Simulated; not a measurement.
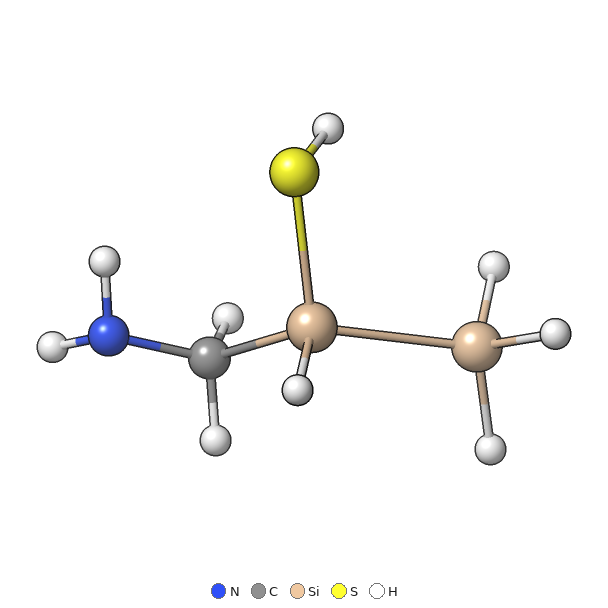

The computed structure is the end point of a PBE0-D4/def2-TZVP optimisation. No frequency run is at hand to confirm it as a minimum.

Give the structural formula.

SMILES: NC[Si@@H]([SiH3])S

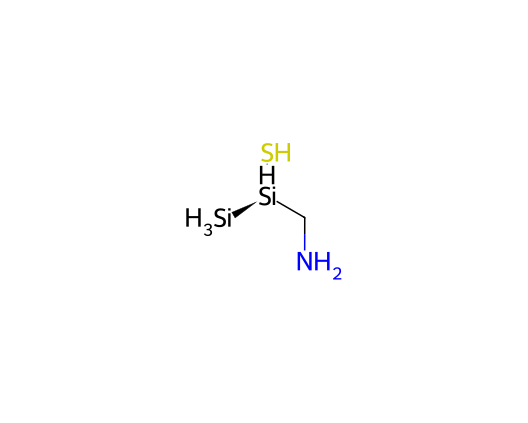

The PBE0-D4/def2-TZVP relaxation behind this (14 atoms in its input) took 36 s of wall time on one NVIDIA H100 GPU, with 2 threads of AMD EPYC 7R13. The host and GPU were shared, and the program was a development build.
